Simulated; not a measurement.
**YVO4 (I4_1/amd): the gap up the ladder of methods**

What gap does each level of theory give for YVO4 (I4_1/amd), and in what time?

Method: density functionals, hybrids and G0W0, plane waves, PAW.

### 1. The structure

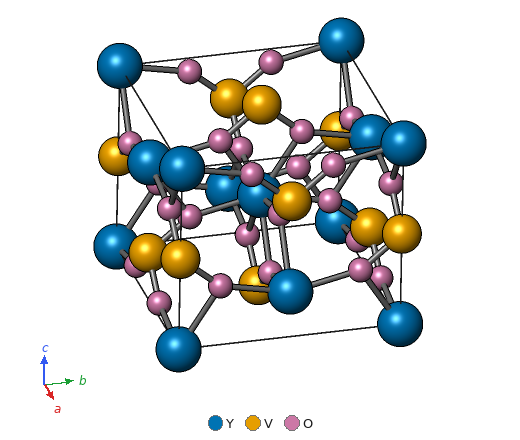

The starting structure, seen slightly off an axis (yttrium blue, vanadium orange, oxygen pink). This picture shows the conventional cell, with its axes. Some periodic images of atoms are drawn too.

Coordinates:

```cif
data_structure
_symmetry_space_group_name_H-M 'I4_1/amd:1'
_symmetry_Int_Tables_number 141
_cell_length_a 7.1183
_cell_length_b 7.1183
_cell_length_c 6.2893
_cell_angle_alpha 90.000
_cell_angle_beta 90.000
_cell_angle_gamma 90.000
_cell_volume 318.68
loop_
_atom_site_label
_atom_site_type_symbol
_atom_site_symmetry_multiplicity
_atom_site_Wyckoff_symbol
_atom_site_fract_x
_atom_site_fract_y
_atom_site_fract_z
_atom_site_occupancy
Y1 Y 4 a 0.00000 0.50000 0.25000 1
V1 V 4 b 0.00000 0.00000 0.50000 1
O1 O 16 h 0.00000 0.18420 0.32580 1
```

The cell and positions come from the Crystallography Open Database and are kept as given unless a step says otherwise. The default PAW set here is soft_2. Its files were made with PBE.

### 2. LDA on the 6×6×6 mesh

This step: DFT, LDA, plane waves, PAW.

Contents of input.yaml:

```yaml
crystal:
  lattice:
    - [-3.55915, 3.55915, 3.14465]
    - [3.55915, -3.55915, 3.14465]
    - [3.55915, 3.55915, -3.14465]
  atoms:
    - { symbol: "Y", position: [0.75, 0.25, 0.5] }
    - { symbol: "Y", position: [0.0, 0.0, 0.0] }
    - { symbol: V, position: [0.5, 0.5, 0.0] }
    - { symbol: V, position: [0.25, 0.75, 0.5] }
    - { symbol: O, position: [0.51, 0.3258, 0.1842] }
    - { symbol: O, position: [0.0758, 0.3916, 0.3158] }
    - { symbol: O, position: [0.1416, 0.3258, 0.8158] }
    - { symbol: O, position: [0.0758, 0.76, 0.6842] }
    - { symbol: O, position: [0.24, 0.9242, 0.3158] }
    - { symbol: O, position: [0.6742, 0.49, 0.8158] }
    - { symbol: O, position: [0.6084, 0.9242, 0.6842] }
    - { symbol: O, position: [0.6742, 0.8584, 0.1842] }
kpoints:
  mp_grid: { grid: [6, 6, 6] }
  band_path:
    path:
      - [0.0, 0.0, 0.0]
      - [0.0, 0.0, 0.5]
      - [-0.5, 0.5, 0.5]
      - [0.44516056, 0.44516056, -0.44516056]
      - [-0.44516056, 0.55483944, 0.44516056]
      - [0.25, 0.25, 0.25]
      - [0.0, 0.5, 0.0]
      - [0.044516056, 0.044516056, -0.044516056]
    npoints: 1
hamiltonian:
  xc: lda
scf:
  occupations: { method: fixed }
  n_extra_bands: 8
output:
  eigenvalues: true
```

Started as:

```console
$ dft run input.yaml --threads 3 --pin off --max-ram 92160MiB --backend cuda --events-out ev --progress --plain --runs-dir out --devices 1 --max-vram 13GiB
```

Numbers of over 12 decimals in the logs are rounded to 6 here.

Output:

```text
scf.n_extra_bands = 8 over 48 filled bands (N_el = 96.0): the run solves 56 bands
GPUs: using 1 of 1 available (devices: 1).
Engine: dft, x86_64-unknown-linux-gnu
Pseudopotentials: kind: paw
Pseudopotential: Y, paw, valence charge 11, recommended cutoff 420 eV (normal), Y.paw
Pseudopotential: V, paw, valence charge 13, recommended cutoff 420 eV (normal), V.paw
Pseudopotential: O, paw, valence charge 6, recommended cutoff 420 eV (normal), O.paw
Functional definition: SPW92
  exchange = slater_x
  correlation = pw_c
device memory: the entry about to start is reckoned to put 3.4 GiB on a device that reports 52.6 GiB free (of which the cap on the GPU budget leaves the run 13.0 GiB)
GPU FFT provider: cuFFT
GPU libraries: cuBLAS 13.8.2, cuFFT 12.4.0, cuSOLVER 12.3.4
Crystal: 12 atoms, lattice volume = 159.340 Å³
Basis set: ecut = 420 eV, 3111 PW (Γ)
Bands: 56, of which v1, the nominal top of the filled ones, is band 48 counted from 1 (47 counted from 0)
Symmetry: 16 space group operations
Space group: I41/amd (ITA 141), of the structure as read, at distance tolerance 5.4e-5 Å
k-points: 30 of 216
Non-local potential: Y, projectors of the file, l = 0: 3, l = 1: 2, l = 2: 2, l = 3: 1
Non-local potential: V, projectors of the file, l = 0: 3, l = 1: 2, l = 2: 3, l = 3: 1
Non-local potential: O, projectors of the file, l = 0: 2, l = 1: 2, l = 2: 1
PAW form: soft (Blöchl's): semilocal exchange-correlation on the pseudo side does not see the compensation charge
PAW frozen core: Y, regenerated for the run's functional, and the local potential with it (the file was generated under x = pbe(κ = 0.804, μ = 0.219515), c = pbe(β = 0.066725))
PAW frozen core: V, regenerated for the run's functional, and the local potential with it (the file was generated under x = pbe(κ = 0.804, μ = 0.219515), c = pbe(β = 0.066725))
PAW frozen core: O, regenerated for the run's functional, and the local potential with it (the file was generated under x = pbe(κ = 0.804, μ = 0.219515), c = pbe(β = 0.066725))
PAW one-centre angular grid: Y, 590 points (default); XC on 64 Gauss nodes
PAW one-centre angular grid: V, 590 points (default); XC on 64 Gauss nodes
PAW one-centre angular grid: O, 110 points (default); XC on 64 Gauss nodes
Initial density: superposition of atomic densities (neutral atoms: chi_scale 0, normalization atom), corrected by the library's trained network
Initial wavefunctions: pseudopotential atomic-orbital guess
GPU buffer pool allocated for 64000 grid points (all kernels)
GPU transforms: local potential and band sums: pruned to the plane-wave sphere, on 40×40×40
Functional: x = slater, c = lda
SCF iter   1: F=—  HF=-17671.010018 eV  |F-HF|=—  |Δ(HF+E_count)|=         —  Δρ=1.81e-2  dr2=4.84e-1  ethr=1.77e-3  ⟨swp⟩=4.7  Hψ=5554  notcnv=0  defer=151
preconditioner: auto → Resta (q_TF=auto, 2.507 Å⁻¹)  ε∞=5.6  [insulator: Δε(μ)=2.667 eV  Ē_g=12.000 eV  n_scr=46 (ndim 8)  ℏωp=25.6 eV  f_vac=0.072  ε∞_Penn≈5.6]
SCF iter   2: F=—  HF=-17670.941483 eV  |F-HF|=—  |Δ(HF+E_count)|=   6.85e-2  Δρ=1.32e-2  dr2=2.89e-1  ethr=5.04e-4  ⟨swp⟩=2.0  Hψ=2949  notcnv=0  defer=126
SCF iter   3: F=—  HF=-17670.906467 eV  |F-HF|=—  |Δ(HF+E_count)|=   3.50e-2  Δρ=3.92e-3  dr2=2.48e-2  ethr=3.01e-4  ⟨swp⟩=2.0  Hψ=2379  notcnv=0  defer=122
SCF iter   4: F=—  HF=-17670.902656 eV  |F-HF|=—  |Δ(HF+E_count)|=   3.81e-3  Δρ=1.53e-3  dr2=2.69e-3  ethr=2.58e-5  ⟨swp⟩=2.0  Hψ=2320  notcnv=0  defer=177
SCF iter   5: F=—  HF=-17670.902399 eV  |F-HF|=—  |Δ(HF+E_count)|=   2.57e-4  Δρ=2.54e-4  dr2=1.15e-4  ethr=2.80e-6  ⟨swp⟩=2.1  Hψ=2202  notcnv=0  defer=180
SCF iter   6: F=—  HF=-17670.901457 eV  |F-HF|=—  |Δ(HF+E_count)|=   9.41e-4  Δρ=4.10e-5  dr2=3.54e-6  ethr=1.19e-7  ⟨swp⟩=2.0  Hψ=1970  notcnv=0  defer=120
SCF iter   7: F=—  HF=-17670.901676 eV  |F-HF|=—  |Δ(HF+E_count)|=   2.18e-4  Δρ=1.97e-5  dr2=9.01e-7  ethr=3.69e-9  ⟨swp⟩=2.1  Hψ=2622  notcnv=0  defer=120
SCF iter   8: F=-17670.901676 eV  HF=-17670.901676 eV  |F-HF|=3.08e-9  |Δ(HF+E_count)|=   8.11e-8  Δρ=2.49e-6  dr2=1.29e-8  ethr=1.04e-10  ⟨swp⟩=8.1  Hψ=5140  notcnv=0
SCF 1 converged in 8 iterations: F = -17670.901676 eV  dr2 = 1.29e-8
[...]
device memory: the entry about to start is reckoned to put 2.9 GiB on a device that reports 58.1 GiB free (of which the cap on the GPU budget leaves the run 13.0 GiB)
NSCF: frozen V_eff on 8 k-points
SCF converged after 8 iterations
Free energy (F): -17670.901676 eV
Harris-Foulkes:  -17670.901676 eV  (|F-HF|=3.08e-9)
Internal energy: -17670.901676 eV  (E = F + TS)
E sigma→0 (E₀):  -17670.901676 eV
Fermi energy:    5.926198 eV
--- Per-component energies (eV) ---
  E_band       = -874.913299
  E_kinetic    = 2672.646202
  E_local      = -7308.552780  (includes V_loc(G=0)·N_el)
  E_nonlocal   = 413.013154
  E_hartree    = 2807.054831
  E_xc         = -1181.344006
  E_vxc        = -1471.716183  (∫ρ·V_xc dr)
  E_paw        = -8742.275857  (= ΣΔE_a)
  E_vpaw       = -794.432329  (= ΣTr[D̂ρ^β])
  E_aug_tail   = 0.020613  (compensation charges beyond the density's cutoff)
  E_ewald      = -6333.590677
  E_core_change = 2.126843  (= ΣΔE_core)
  E_smearing   = -0.000000  (= −TS)
  E_closure    = -0.000000  (closes the sum)
  Σ components = -17670.901676   (vs F -17670.901676, Δ=0.00e0)
--- Band table (eV; the first three rows and the last of 30) ---
  k-point 0: bands = [... 44 lower, 5.5178, 5.5220, 5.5220, 5.9262, 8.7779, 9.5038, 9.7310, 9.7906, ... 4 higher]
  k-point 1: bands = [... 44 lower, 5.4263, 5.4605, 5.5437, 5.8662, 8.9029, 9.5058, 9.6771, 9.8363, ... 4 higher]
  k-point 2: bands = [... 44 lower, 5.2162, 5.3220, 5.5345, 5.7055, 9.2140, 9.5227, 9.5741, 9.8662, ... 4 higher]
  k-point 29: bands = [... 44 lower, 5.1005, 5.1005, 5.3561, 5.3561, 9.5458, 9.5458, 9.8507, 9.8507, ... 4 higher]
```

Run time: 11 s. Hardware: 1 × NVIDIA H100 80GB HBM3 (shared by 6 runs) with 3 threads of AMD EPYC 7R13 (Zen 3), shared host; peak memory 0.91 GiB; 5.7 s of CPU time.

In the SCF lines HF is the Harris–Foulkes energy and dr2 the Hartree energy of the density residual, in eV; the loop may stop once dr2 is under the threshold and the program's other checks hold. Hψ counts applications of the Hamiltonian.

Numbers from this step:

* gap: 2.851 eV
* valence top at: k = (0.045, 0.045, -0.045)
* conduction bottom at: Γ
* least direct gap: 2.852 eV

Over mesh and listed points the gap is 2.851 eV, from k = (0.045, 0.045, -0.045) to k = Γ, and equal within 1 meV to the least direct gap at k = Γ.

### 3. r2SCAN on the 6×6×6 mesh

Levels along a band path and on the mesh show where this functional puts the band edges.

This step: DFT, r2SCAN, plane waves, PAW.

input.yaml, as its differences from that of step 2:

```diff
@@ -22,15 +22,10 @@
     path:
-      - [0.0, 0.0, 0.0]
-      - [0.0, 0.0, 0.5]
-      - [-0.5, 0.5, 0.5]
-      - [0.44516056, 0.44516056, -0.44516056]
-      - [-0.44516056, 0.55483944, 0.44516056]
-      - [0.25, 0.25, 0.25]
-      - [0.0, 0.5, 0.0]
-      - [0.044516056, 0.044516056, -0.044516056]
-    npoints: 1
+      - [[0.0, 0.0, 0.0], [0.0, 0.0, 0.5], [-0.5, 0.5, 0.5], [0.0, 0.0, 0.0], [0.44516056, 0.44516056, -0.44516056]]
+      - [[-0.44516056, 0.55483944, 0.44516056], [-0.5, 0.5, 0.5]]
+      - [[0.0, 0.0, 0.5], [0.25, 0.25, 0.25], [0.0, 0.5, 0.0], [0.0, 0.0, 0.0]]
+    npoints: 10
 hamiltonian:
-  xc: lda
+  xc: r2scan
 scf:
-  occupations: { method: fixed }
+  occupations: { method: fermi_dirac, width: 0.02 }
   n_extra_bands: 8
@@ -38 +33,5 @@
   eigenvalues: true
+  write_density: true
+  write_potential: true
+  elf: true
+  volumetric_format: npy
```

Output:

```text
[...]
GPUs: using 1 of 1 available (devices: 1).
[...]
GPU FFT provider: cuFFT
GPU libraries: cuBLAS 13.8.2, cuFFT 12.4.0, cuSOLVER 12.3.4
Crystal: 12 atoms, lattice volume = 159.340 Å³
Basis set: ecut = 500 eV, 4023 PW (Γ), exchange–correlation on 180×180×180 points (64 copies of the dense FFT grid, shifted against one another)
Bands: 56, of which v1, the nominal top of the filled ones, is band 48 counted from 1 (47 counted from 0)
Symmetry: 16 space group operations
[...]
k-points: 30 of 216
[...]
GPU buffer pool allocated for 91125 grid points (all kernels)
[...]
SCF iter   1: F=—  HF=-18120.950329 eV  |F-HF|=—  |Δ(HF+E_count)|=         —  Δρ=2.54e-2  dr2=1.30e0  dr2_τ=7.44e-1  ethr=1.77e-3  ⟨swp⟩=6.1  Hψ=5894  notcnv=0
[...]
SCF iter   9: F=-18121.012422 eV  HF=-18121.012423 eV  |F-HF|=5.34e-8  |Δ(HF+E_count)|=   1.04e-7  Δρ=5.52e-6  dr2=6.26e-8  dr2_τ=1.02e-9  ethr=1.04e-10  ⟨swp⟩=8.4  Hψ=5160  notcnv=0
SCF 1 converged in 9 iterations: F = -18121.012422 eV  dr2 = 6.26e-8
[...]
NSCF: frozen V_eff on 83 k-points
SCF converged after 9 iterations
Free energy (F): -18121.012422 eV
[...]
Internal energy: -18121.012422 eV  (E = F + TS)
E sigma→0 (E₀):  -18121.012422 eV
Fermi energy:    7.579960 eV
[...]
--- Band table (eV; the first three rows and the last of 30) ---
  k-point 0: bands = [... 44 lower, 5.5094, 5.5160, 5.5160, 5.9044, 9.2256, 9.9473, 10.1501, 10.1658, ... 4 higher]
  k-point 1: bands = [... 44 lower, 5.4258, 5.4537, 5.5270, 5.8453, 9.3435, 9.9477, 10.1016, 10.2060, ... 4 higher]
  k-point 2: bands = [... 44 lower, 5.2235, 5.3145, 5.5170, 5.6862, 9.6393, 9.9591, 10.0084, 10.2298, ... 4 higher]
  k-point 29: bands = [... 44 lower, 5.0933, 5.0933, 5.3481, 5.3481, 9.9737, 9.9737, 10.2169, 10.2169, ... 4 higher]
```

Wall time 10 s (1 × NVIDIA H100 80GB HBM3 (shared by 6 runs) with 3 threads); peak memory 1.3 GiB.

Numbers from this step:

| Property | Result |
| --- | --- |
| filled bands | 48 |
| gap | 3.321 eV |
| valence top at | k = (0.045, 0.045, -0.045) |
| conduction bottom at | Γ |
| least direct gap | 3.321 eV |

Over mesh and path the gap is 3.321 eV, from k = (0.045, 0.045, -0.045) to k = Γ, and equal within 1 meV to the least direct gap at k = Γ. r2SCAN against LDA: 3.321 − 2.851 = +0.470 eV. The runs also differ in plane-wave cutoff (420 eV and 500 eV), so how much of this comes from the functional alone is not known.

### 4. r2SCAN+SOC on the 6×6×6 mesh

This run has two-component orbitals with spin-orbit coupling.

This step: DFT, r2SCAN with spin-orbit coupling, plane waves, PAW.

input.yaml, the sections that differ from step 3:

```yaml
kpoints:
  mp_grid: { grid: [6, 6, 6] }
  band_path:
    path:
      - [0.0, 0.0, 0.0]
      - [0.0, 0.0, 0.5]
      - [-0.5, 0.5, 0.5]
      - [0.44516056, 0.44516056, -0.44516056]
      - [-0.44516056, 0.55483944, 0.44516056]
      - [0.25, 0.25, 0.25]
      - [0.0, 0.5, 0.0]
      - [0.044516056, 0.044516056, -0.044516056]
    npoints: 1
scf:
  occupations: { method: fixed }
  n_extra_bands: 16
magnetization:
  noncollinear: true
  spin_orbit: true
output:
  eigenvalues: true
# crystal, hamiltonian: as in step 3
```

Output:

```text
[...]
GPUs: using 1 of 1 available (devices: 1).
[...]
non-collinear run that drives no moment, with spin-orbit: no starting moment large enough to seed its density (crystal.atoms[].spin), no starting occupations that ask for one, no magnetisation constraint and no magnetic field, so the semilocal B_xc is pinned to zero
[...]
GPU FFT provider: cuFFT
[...]
k-point 0: bands = [... 92 lower, 5.5233, 5.5233, 5.9050, 5.9050, 9.2258, 9.2258, 9.9476, 9.9476, ... 12 higher]
  k-point 1: bands = [... 92 lower, 5.5277, 5.5277, 5.8459, 5.8459, 9.3437, 9.3437, 9.9479, 9.9479, ... 12 higher]
  k-point 2: bands = [... 92 lower, 5.5174, 5.5174, 5.6868, 5.6868, 9.6394, 9.6394, 9.9591, 9.9591, ... 12 higher]
  k-point 29: bands = [... 92 lower, 5.3490, 5.3490, 5.3490, 5.3490, 9.9737, 9.9737, 9.9737, 9.9737, ... 12 higher]
[key lines of the parts left out:]
SCF converged after 10 iterations
Magnetization: |M| = 0.0000 μB,  M = (+0.0000, +0.0000, +0.0000) μB
Free energy (F): -18109.647520 eV
Fermi energy:    5.905041 eV
```

The job ended after 9.7 s (1 × NVIDIA H100 80GB HBM3 (shared by 6 runs) with 3 threads; peak memory 1.4 GiB).

Numbers from this step:

```
gap                  : 3.321 eV
valence top at       : k = (0.045, 0.045, -0.045)
conduction bottom at : Γ
least direct gap     : 3.321 eV
```

Over mesh and listed points the gap is 3.321 eV, from k = (0.045, 0.045, -0.045) to k = Γ, and equal within 1 meV to the least direct gap at k = Γ. r2SCAN+SOC against r2SCAN: 3.321 − 3.321 = +0.000 eV, with the same mesh, set of files (read in its fully relativistic form for the spin-orbit run) and cutoff, and both edges at the same k points. The spin-orbit run sees mesh and listed points alone, so its gap is an upper bound: the coupling can move an edge off these points, and the change over the zone, its sign included where it is small, is not known.

### 5. HSE06 on the 4×4×4 mesh

HSE06 mixes in a quarter of exact exchange at short range.

This step: DFT, HSE06, plane waves, PAW.

input.yaml, as its differences from that of step 4:

```diff
@@ -19,3 +19,3 @@
 kpoints:
-  mp_grid: { grid: [6, 6, 6] }
+  mp_grid: { grid: [4, 4, 4] }
   band_path:
@@ -32,9 +32,6 @@
 hamiltonian:
-  xc: r2scan
+  xc: hse06
 scf:
   occupations: { method: fixed }
-  n_extra_bands: 16
-magnetization:
-  noncollinear: true
-  spin_orbit: true
+  n_extra_bands: 8
 output:
```

Output:

```text
[...]
GPUs: using 1 of 1 available (devices: 1).
[...]
davidson cushion auto → on  (no smearing: the cushion is to keep the highest requested band from converging to the state above it; pin scf.eigensolver.cushion to override)
[...]
GPU FFT provider: cuFFT
GPU libraries: cuBLAS 13.8.2, cuFFT 12.4.0, cuSOLVER 12.3.4
Crystal: 12 atoms, lattice volume = 159.340 Å³
Basis set: ecut = 420 eV, 3111 PW (Γ)
[...]
Fermi energy:    5.219797 eV
[...]
--- Band table (eV; the first three rows and the last of 13) ---
  k-point 0: bands = [... 44 lower, 4.7874, 4.8122, 4.8122, 5.2198, 9.6898, 10.5154, 10.7260, 10.7284, ... 4 higher]
  k-point 1: bands = [... 44 lower, 4.6198, 4.6765, 4.8144, 5.0800, 9.9571, 10.5135, 10.6187, 10.8052, ... 4 higher]
  k-point 2: bands = [... 44 lower, 4.3964, 4.3964, 4.8314, 4.8314, 10.4604, 10.4604, 10.6151, 10.6151, ... 4 higher]
  k-point 12: bands = [... 44 lower, 4.3666, 4.3666, 4.6259, 4.6259, 10.5402, 10.5402, 10.7919, 10.7919, ... 4 higher]
[key lines of the parts left out:]
Free energy (F): -18079.197147 eV
```

Wall time 44 s (1 × NVIDIA H100 80GB HBM3 (shared by 6 runs) with 3 threads); peak memory 1.7 GiB.

Numbers from this step:

| Quantity | Value |
| --- | --- |
| gap | 4.470 eV |
| valence top at | k = (0.045, 0.045, -0.045) |
| conduction bottom at | Γ |
| least direct gap | 4.470 eV |
| exact-exchange fraction | 0.25 |

Over mesh and listed points the gap is 4.470 eV, from k = (0.045, 0.045, -0.045) to k = Γ, and equal within 1 meV to the least direct gap at k = Γ. HSE06 against LDA: 4.470 − 2.851 = +1.619 eV. The runs also differ in mesh (6×6×6 and 4×4×4), so how much of this comes from the functional alone is not known.

### 6. PBE0 on the 4×4×4 mesh

PBE0 mixes in a quarter of exact exchange at all distances.

This step: DFT, PBE0, plane waves, PAW.

input.yaml, as its differences from that of step 5:

```diff
@@ -32,3 +32,3 @@
 hamiltonian:
-  xc: hse06
+  xc: pbe0
 scf:
@@ -38 +38,5 @@
   eigenvalues: true
+  write_density: true
+  write_potential: true
+  elf: true
+  volumetric_format: npy
```

Output:

```text
[...]
GPUs: using 1 of 1 available (devices: 1).
[...]
GPU FFT provider: cuFFT
GPU libraries: cuBLAS 13.8.2, cuFFT 12.4.0, cuSOLVER 12.3.4
Crystal: 12 atoms, lattice volume = 159.340 Å³
Basis set: ecut = 420 eV, 3111 PW (Γ)
Bands: 56, of which v1, the nominal top of the filled ones, is band 48 counted from 1 (47 counted from 0)
Symmetry: 16 space group operations
[...]
k-points: 13 of 64
[...]
Fermi energy:    4.821537 eV
[...]
--- Band table (eV; the first three rows and the last of 13) ---
  k-point 0: bands = [... 44 lower, 4.3876, 4.4139, 4.4139, 4.8215, 10.0567, 10.8981, 11.1094, 11.1114, ... 4 higher]
  k-point 1: bands = [... 44 lower, 4.2195, 4.2771, 4.4165, 4.6807, 10.3276, 10.8953, 10.9996, 11.1909, ... 4 higher]
  k-point 2: bands = [... 44 lower, 3.9944, 3.9944, 4.4319, 4.4319, 10.8388, 10.8388, 10.9975, 10.9975, ... 4 higher]
  k-point 12: bands = [... 44 lower, 3.9636, 3.9636, 4.2245, 4.2245, 10.9220, 10.9220, 11.1791, 11.1791, ... 4 higher]
[key lines of the parts left out:]
Free energy (F): -18079.895847 eV
```

Run time: 70 s. Hardware: 1 × NVIDIA H100 80GB HBM3 (shared by 6 runs) with 3 threads; peak memory 1.8 GiB.

Numbers from this step:

```yaml
gap: 5.235 eV
valence_top_at: k = (0.045, 0.045, -0.045)
conduction_bottom_at: Γ
least_direct_gap: 5.235 eV
exact_exchange_fraction: 0.25
```

Over mesh and listed points the gap is 5.235 eV, from k = (0.045, 0.045, -0.045) to k = Γ, and equal within 1 meV to the least direct gap at k = Γ. PBE0 against HSE06: 5.235 − 4.470 = +0.765 eV, with the same mesh, files and cutoff, and both edges at the same k points.

[end of part 1 of 2]

[Paths, hosts, dates, memory and timing lines, banners, echoed tables and standing remarks are left out of the program output.]

[Logs are printed without paths, hosts, clocks, repeated set-up lines and the standing remarks that a program may print on its own settings, such as how far it seeks lower states.]

[Runs of the session that timed out or met a known fault of the program may be left out.]

[Cells called generated may have been cut or substituted from an entry of the Crystallography Open Database or the Materials Project.]

[Hosts, paths, dates, database ids (printed as entryN), source tags and the programs' standing remarks are cut or masked in the printed files.]

[Where an RPA ε∞ is given, it is that of the G0W0 mesh and is not shown converged in it. Names of k-points follow the symmetry that the program found, which can be lower than the space group named. Band edges on a path are those of the sampled points; other points can move an edge, and change direct to indirect where valleys lie close.]

[Hybrid gaps are those of their k-mesh and are not shown converged in it.]
